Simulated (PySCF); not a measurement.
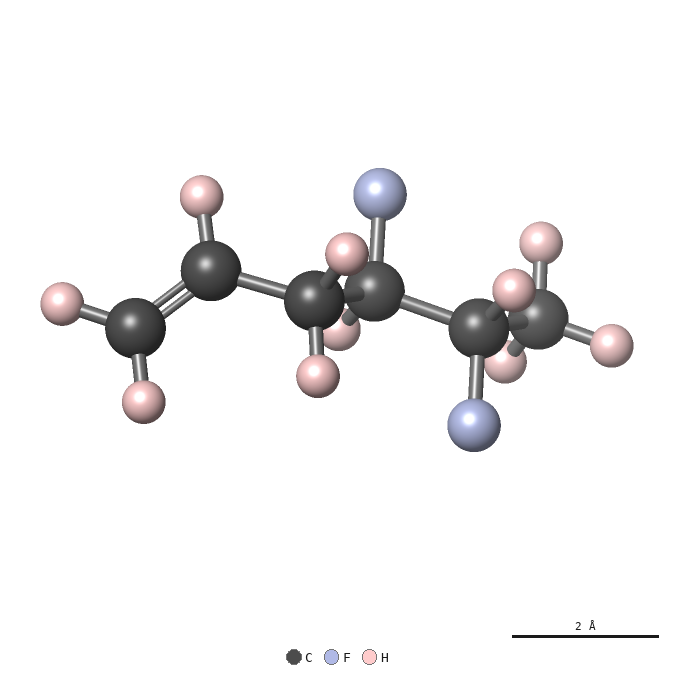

A ball-and-stick model of a molecule. Multiple sticks mark multiple bonds (one Kekulé form).

Computed geometry: GFN2-xTB optimisation. No frequency run is at hand to confirm it as a minimum.

Describe the molecule.

It has 18 atoms: 6 carbon, 10 hydrogen and 2 fluorine (C6H10F2). SMILES: `C=CC[C@@H](F)[C@H](C)F`. It has no ring. Among its groups: alkene, C–F bond. This geometry has C1 symmetry. Coordination: 2 C trigonal planar; 4 C tetrahedral.

More results for the same structure follow; atom numbers are the same in all pictures, views and colours differ.

Shape

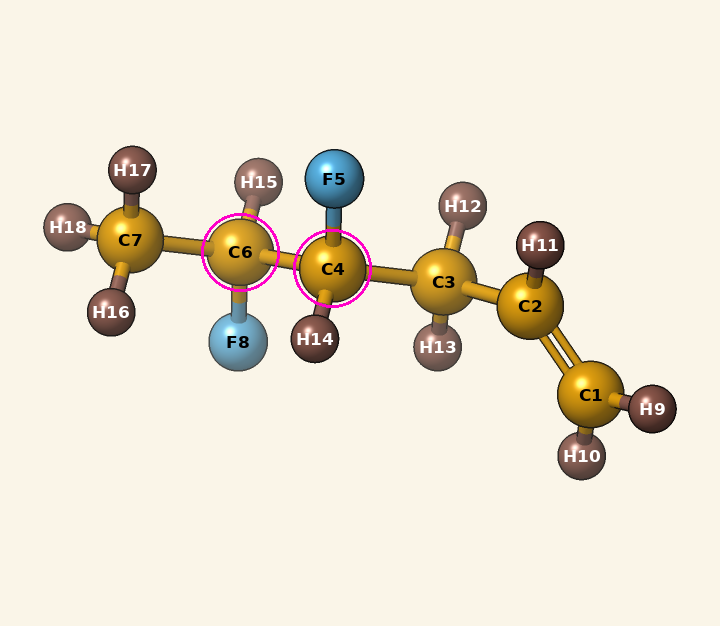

Distant atoms are faded towards the background colour. Circles mark the stereogenic atoms. No frequency run is at hand to confirm it as a minimum.

Question: Give the R/S and E/Z labels.

Answer: C4: R (priorities F5 > C6 > C3 > H14); C6: S (priorities F8 > C4 > C7 > H15).

Polarisability

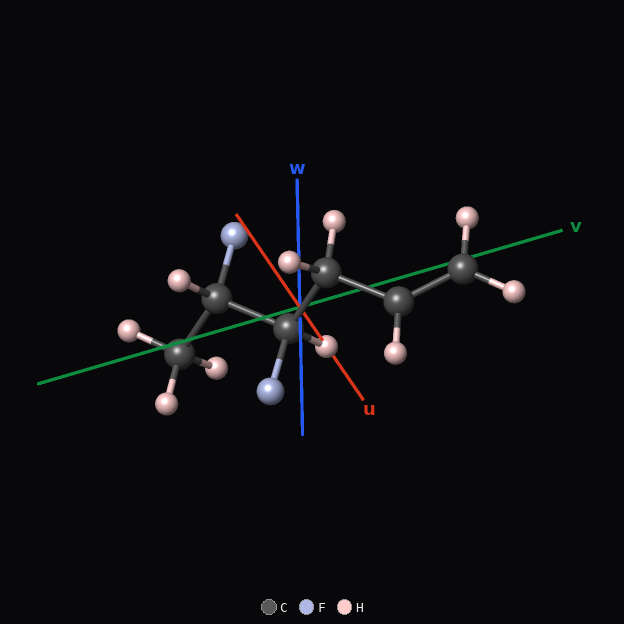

The lines u, v and w are the principal axes of the static dipole polarisability. No frequency run is at hand to confirm it as a minimum. Computed with PBE0/def2-SVPD (PySCF 2.14.0).

Question: Along which axis is the molecule most polarisable, and along which least?

Answer: Most along v, least along u.

Question: Give the three principal values.

Answer: u 63.6, v 95.1, w 68.2 bohr³; mean 75.6, anisotropy 29.5 bohr³.

NMR shielding

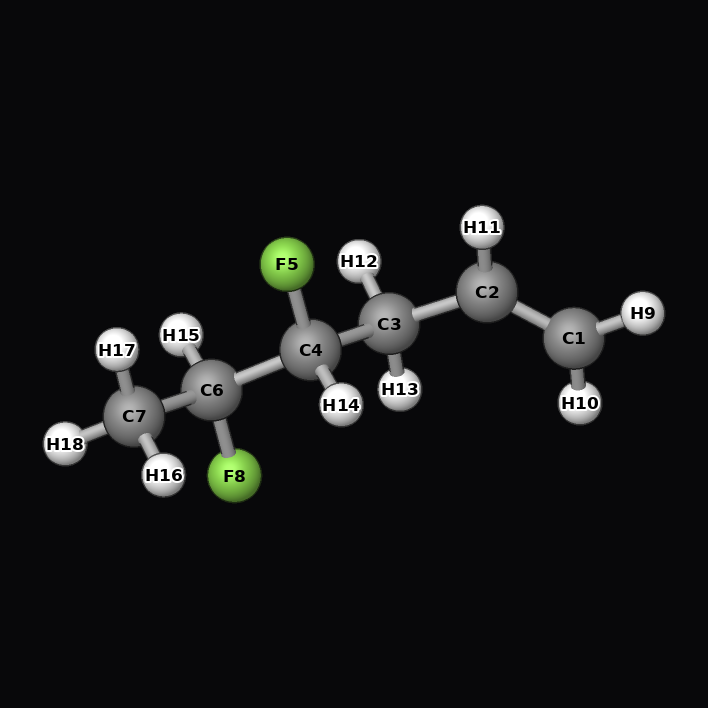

No frequency run is at hand to confirm it as a minimum. Properties computed with GIAO PBE0/pcSseg-1 NMR shielding, non-relativistic, gas phase (PySCF 2.14.0). Principal shieldings σ11 ≤ σ22 ≤ σ33, span Ω = σ33 − σ11, skew κ = 3(σiso − σ22)/Ω.

Question: Which C atom has the most anisotropic shielding?

Answer: C2, with a span of 249 ppm.

Give the shielding tensors of the C atoms.

```json
{"atom": "C1", "σ11": "−48.3", "σ22": "81.9", "σ33": "157.1", "σiso": "63.6", "Ω": "205.4", "κ": "−0.27"}
{"atom": "C2", "σ11": "−83.2", "σ22": "46.3", "σ33": "165.5", "σiso": "42.9", "Ω": "248.8", "κ": "−0.04"}
{"atom": "C3", "σ11": "132.1", "σ22": "142.8", "σ33": "157.0", "σiso": "144.0", "Ω": "24.8", "κ": "0.14"}
{"atom": "C4", "σ11": "60.0", "σ22": "79.6", "σ33": "120.8", "σiso": "86.8", "Ω": "60.8", "κ": "0.36"}
{"atom": "C6", "σ11": "59.5", "σ22": "79.1", "σ33": "140.2", "σiso": "92.9", "Ω": "80.7", "κ": "0.52"}
{"atom": "C7", "σ11": "154.5", "σ22": "158.5", "σ33": "186.4", "σiso": "166.5", "Ω": "31.9", "κ": "0.75"}
```

Shieldings and span in ppm.

Excitation

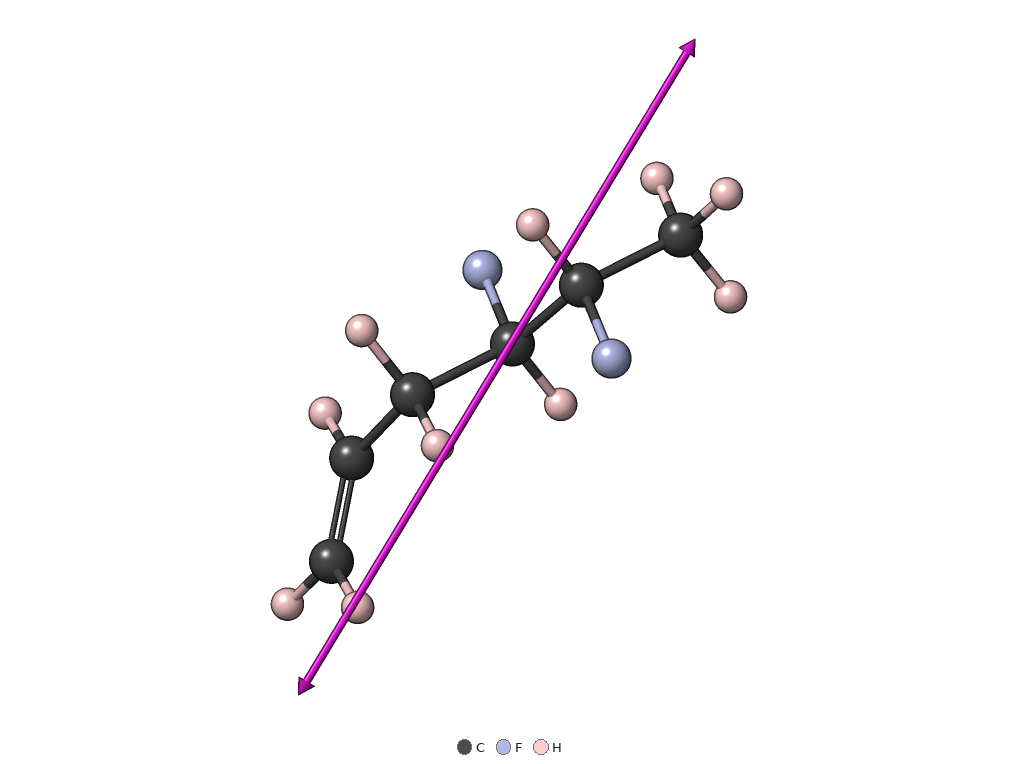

The double arrow shows the direction of the transition dipole to excited singlet state 1 (its length means nothing). No frequency run is at hand to confirm it as a minimum. Method: TDDFT PBE0/def2-SVPD, vertical, gas phase, core orbitals frozen in the response (PySCF 2.14.0).

Question: Where does the transition lie, and how strong is it?

Answer: 7.39 eV (168 nm), oscillator strength 0.37, mainly HOMO → LUMO (weight 0.77); transition dipole 3.65 D.

Wall times with 18 atoms in the input: PBE0/pcSseg-1 NMR shielding, 27 s; TDDFT PBE0/def2-SVPD, 47 s. They ran on one thread of Intel Xeon Platinum 8488C. This isn't a like-for-like benchmark. The hosts were shared, so the times are rough.
